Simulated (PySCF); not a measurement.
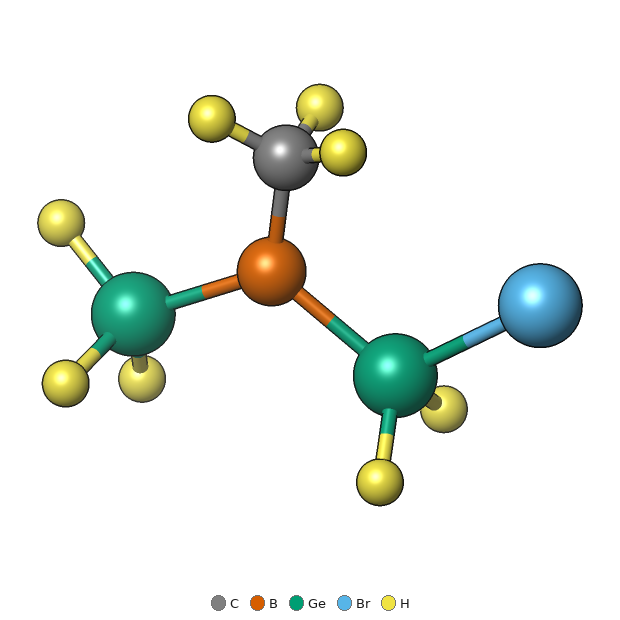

Computed geometry: GFN2-xTB optimisation. No frequency run is at hand to confirm it as a minimum. Properties computed with CAM-B3LYP/def2-SVPD, gas phase (PySCF 2.14.0). Excitations: vertical, linear response.

**Estimate the lowest vertical singlet excitation.**

3.77 eV.

**What is the dipole moment?**

2.15 D.

**Estimate the HOMO–LUMO gap.**

7.38 eV.

**Give the mean static polarisability at this level.**

112.0 bohr³.

The geometry is semi-empirical. Around B, Br, Ge such bond lengths and angles can be off by a tenth of an ångström or more and by several degrees, and values that hang on the shape move with them.

The TDDFT CAM-B3LYP/def2-SVPD run behind this (13 atoms in its input) took 84 s on one thread of Arm Neoverse V1, with a peak memory of 1 GiB. The host was shared with other jobs.
